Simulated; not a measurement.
**Run report: MgB, single-point calculation**

MgB (8 atoms in the cell), computed with DFT PBE, scalar-relativistic, plane waves, PAW, no spin polarisation.

The structure was made by swapping elements on the sites of another compound; it need not be a known phase. It belongs to a series of runs on one base structure; here: FeSi (B20) type (P2_13, No. 198); cell x1.

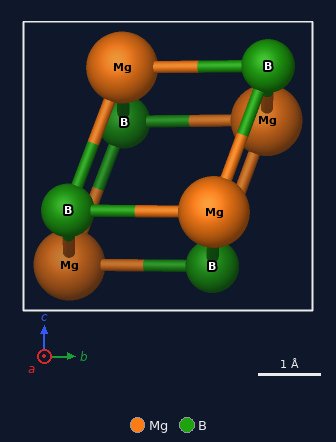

*The input geometry (ball-and-stick view of the cell of the calculation, along the a axis).*

Near neighbours in the crystal (not all of them lie inside the picture): Mg has 7 B at 2.50 to 2.55 Å; B has 7 Mg at 2.50 to 2.55 Å.

### Input file
```yaml
crystal:
  lattice:
    - [4.7200809086, 0.0, 0.0]
    - [0.0, 4.7200809086, 0.0]
    - [0.0, 0.0, 4.7200809086]
  atoms:
    - { symbol: Mg, position: [0.1588943101, 0.1588943101, 0.1588943101] }
    - { symbol: Mg, position: [0.3411056899, 0.8411056899, 0.6588943101] }
    - { symbol: Mg, position: [0.6588943101, 0.3411056899, 0.8411056899] }
    - { symbol: Mg, position: [0.8411056899, 0.6588943101, 0.3411056899] }
    - { symbol: B, position: [0.8464724756, 0.8464724756, 0.8464724756] }
    - { symbol: B, position: [0.6535275244, 0.1535275244, 0.3464724756] }
    - { symbol: B, position: [0.3464724756, 0.6535275244, 0.1535275244] }
    - { symbol: B, position: [0.1535275244, 0.3464724756, 0.6535275244] }
basis:
  ecutwfc: 420
kpoints:
  mp_grid: { grid: [6, 6, 6] }
hamiltonian:
  xc: pbe
scf:
  occupations: { method: gaussian, width: 0.1 }
output:
  forces: true
  stress: true
  eigenvalues: true
```

Command:
```bash
dft run input.yaml --threads 1 --pin off --max-ram 2560MiB --backend cpu --events-out ev --progress --plain --runs-dir out
```

### Log
```
Engine: dft, aarch64-unknown-linux-gnu
Pseudopotentials: kind: paw
Pseudopotential: Mg, paw, valence charge 10, recommended cutoff 420 eV (normal), Mg.paw
Pseudopotential: B, paw, valence charge 3, recommended cutoff 420 eV (normal), B.paw
Functional definition: PBE
  parameter kappa = 0.804
  parameter beta = 0.06672455060314922
  exchange = pbe_x(kappa = kappa, mu = beta*pi^2/3)
  correlation = pbe_c(beta = beta)
Crystal: 8 atoms, lattice volume = 105.159 Å³
Basis set: ecut = 420 eV, 2103 PW (Γ), exchange–correlation on 64×64×64 points (8 copies of the dense FFT grid, shifted against one another)
Bands: 34, of which v1, the nominal top of the filled ones, is band 26 counted from 1 (25 counted from 0)
Symmetry: 12 space group operations
Space group: P213 (ITA 198), of the structure as read, at distance tolerance 4.7e-5 Å
k-points: 24 of 216 (time reversal used)
Non-local potential: Mg, projectors of the file, l = 0: 3, l = 1: 2, l = 2: 1
Non-local potential: B, projectors of the file, l = 0: 2, l = 1: 2, l = 2: 1
PAW form: soft (Blöchl's): semilocal exchange-correlation on the pseudo side does not see the compensation charge
PAW one-centre angular grid: Mg, 110 points (default); XC on 64 Gauss nodes
PAW one-centre angular grid: B, 110 points (default); XC on 64 Gauss nodes
Initial density: superposition of atomic densities (neutral atoms: chi_scale 0, normalization atom), corrected by the library's trained network
Initial wavefunctions: pseudopotential atomic-orbital guess
Functional: x = pbe(κ = 0.804, μ = 0.2195149727645171), c = pbe(β = 0.06672455060314922)
SCF iter   1: F=—  HF=-8310.933463 eV  |F-HF|=—  |Δ(HF+E_count)|=         —  Δρ=3.14e-3  dr2=8.46e-3  ethr=1.77e-3  ⟨swp⟩=6.4  Hψ=3654  notcnv=0
preconditioner: auto → Kerker (q_TF=auto, 2.426 Å⁻¹)  [metal: Δε(μ)=0.089 eV  Ē_g=6.613 eV  σ=0.100 eV  W_gap=0.47  n_scr=26 (ndim 8)  ℏωp=16.2 eV  f_vac=0.000  D(μ)=2.13/eV (n_scr^D=18)]
SCF iter   2: F=—  HF=-8310.932094 eV  |F-HF|=—  |Δ(HF+E_count)|=   1.37e-3  Δρ=1.85e-3  dr2=3.09e-3  ethr=1.63e-5  ⟨swp⟩=1.1  Hψ=1052  notcnv=0
SCF iter   3: F=—  HF=-8310.931533 eV  |F-HF|=—  |Δ(HF+E_count)|=   5.61e-4  Δρ=2.23e-4  dr2=5.27e-5  ethr=5.94e-6  ⟨swp⟩=2.0  Hψ=960  notcnv=0
SCF iter   4: F=—  HF=-8310.931892 eV  |F-HF|=—  |Δ(HF+E_count)|=   3.60e-4  Δρ=1.02e-4  dr2=9.64e-6  ethr=1.01e-7  ⟨swp⟩=2.2  Hψ=1322  notcnv=0
SCF iter   5: F=—  HF=-8310.931892 eV  |F-HF|=—  |Δ(HF+E_count)|=   9.09e-8  Δρ=2.02e-5  dr2=2.25e-7  ethr=1.85e-8  ⟨swp⟩=2.2  Hψ=1278  notcnv=0
SCF iter   6: F=-8310.931892 eV  HF=-8310.931892 eV  |F-HF|=5.13e-10  |Δ(HF+E_count)|=   3.89e-8  Δρ=3.10e-6  dr2=9.69e-9  ethr=1.92e-10  ⟨swp⟩=7.2  Hψ=2887  notcnv=0
SCF 1 converged in 6 iterations: F = -8310.931892 eV  dr2 = 9.69e-9
  greatest PAW one-centre occupation: 1.000 electrons in one spin orbital (limit 2), on the Mg atom at site 3 (counted from 0), in its partial waves of l = 0
```

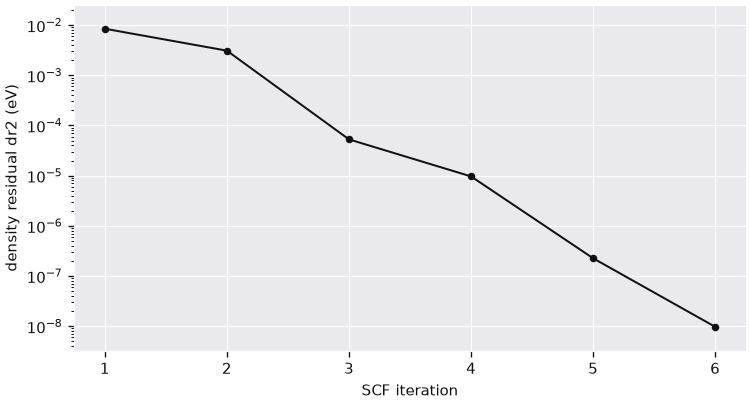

*Convergence of the self-consistent field: density residual dr2 against the SCF iteration.*

The residual falls at every step.

```
SCF converged after 6 iterations
Free energy (F): -8310.931892 eV
Harris-Foulkes:  -8310.931892 eV  (|F-HF|=5.13e-10)
Internal energy: -8310.921186 eV  (E = F + TS)
E sigma→0 (E₀):  -8310.926539 eV
Entropy (-TS):   -0.010707 eV (-1.338 meV/atom)
Fermi energy:    7.552056 eV
--- Per-component energies (eV) ---
  E_band       = -1297.888615
  E_kinetic    = 465.785994
  E_local      = -6321.826926  (includes V_loc(G=0)·N_el)
  E_nonlocal   = 436.771559
  E_hartree    = 2265.225215
  E_xc         = -236.778767
  E_vxc        = -292.219687  (∫ρ·V_xc dr)
  E_paw        = -1480.719831  (= ΣΔE_a)
  E_vpaw       = -116.850504  (= ΣTr[D̂ρ^β])
  E_aug_tail   = -0.000026  (compensation charges beyond the density's cutoff)
  E_ewald      = -3439.378404
  E_smearing   = -0.010707  (= −TS)
  E_closure    = 0.000000  (closes the sum)
  Σ components = -8310.931892   (vs F -8310.931892, Δ=0.00e0)
--- Forces (eV/Å), atoms counted from 1 ---
  atom   1  Mg     0.01049096     0.01049096     0.01049096
  atom   2  Mg    -0.01049096    -0.01049096     0.01049096
  atom   3  Mg     0.01049096    -0.01049096    -0.01049096
  atom   4  Mg    -0.01049096     0.01049096    -0.01049096
  atom   5  B      0.02409448     0.02409448     0.02409448
  atom   6  B     -0.02409448    -0.02409448     0.02409448
  atom   7  B      0.02409448    -0.02409448    -0.02409448
  atom   8  B     -0.02409448     0.02409448    -0.02409448
  max |Σ_I F_I| component: 2.88e-16 eV/Å
--- Stress (GPa, compression-positive) ---
        0.137010       0.000000      -0.000000
        0.000000       0.137010       0.000000
       -0.000000       0.000000       0.137010
  P = ⅓ Tr σ = 0.1370 GPa (1.370 kbar)
--- Band table (eV; the first three rows and the last of 24) ---
  k-point 0: bands = ["-67.6726", "-67.6658", "-67.6658", "-67.6658", "-34.4531", "-34.4531", "-34.4531", "-34.4286", "-34.4286", "-34.4271", "-34.4271", "-34.4271", "-34.4001", "-34.4001", "-34.4001", "-34.3840", "-2.7423", "2.0360", "2.0360", "2.0360", "4.2064", "4.2064", "4.2064", "7.2270", "7.2270", "7.2270", "8.0486", "8.0486", "8.8068", "8.8068", "8.8068", "9.6418", "12.6352", "12.6352"]
  k-point 1: bands = ["-67.6723", "-67.6669", "-67.6656", "-67.6651", "-34.4575", "-34.4546", "-34.4472", "-34.4310", "-34.4305", "-34.4272", "-34.4264", "-34.4230", "-34.4008", "-34.4005", "-34.3987", "-34.3849", "-2.5778", "0.9742", "2.1674", "2.6459", "3.8127", "4.2946", "5.4147", "6.0358", "6.5948", "7.4116", "7.5919", "8.4538", "8.9040", "9.0654", "9.3068", "9.9108", "11.8688", "12.7713"]
  k-point 2: bands = ["-67.6713", "-67.6683", "-67.6654", "-67.6649", "-34.4597", "-34.4575", "-34.4407", "-34.4333", "-34.4328", "-34.4279", "-34.4238", "-34.4207", "-34.4013", "-34.4013", "-34.3959", "-34.3878", "-2.0895", "-0.2390", "2.5362", "3.0194", "4.0517", "4.4545", "4.9725", "5.6246", "6.6133", "6.8857", "7.1552", "8.9672", "9.0842", "9.3872", "9.7291", "9.9890", "11.6070", "12.3820"]
  k-point 23: bands = ["-67.6675", "-67.6675", "-67.6675", "-67.6675", "-34.4546", "-34.4546", "-34.4546", "-34.4546", "-34.4181", "-34.4181", "-34.4181", "-34.4181", "-34.3982", "-34.3982", "-34.3982", "-34.3982", "0.7710", "0.7710", "0.7710", "0.7710", "2.9072", "2.9072", "2.9072", "2.9072", "9.8285", "9.8285", "9.8285", "9.8285", "10.2745", "10.2745", "10.2745", "10.2745", "13.6491", "13.6491"]
```

### Results in brief

```json
{"quantity": "outcome", "value": "converged"}
{"quantity": "space group (tolerance 0.01 Å)", "value": "P2₁3 (198)"}
{"quantity": "electrons treated", "value": "52"}
{"quantity": "free energy", "value": "−8310.9319 eV"}
{"quantity": "Fermi energy", "value": "7.552 eV"}
{"quantity": "gap on the k-point mesh", "value": "none (metallic)"}
{"quantity": "pressure", "value": "0.14 GPa"}
{"quantity": "largest force (length of the vector)", "value": "0.042 eV/Å"}
{"quantity": "hardware", "value": "1 thread of Arm Neoverse V2, 112 GiB of memory available, shared host"}
{"quantity": "wall time", "value": "5.4 s"}
{"quantity": "peak memory", "value": "0.32 GiB"}
```
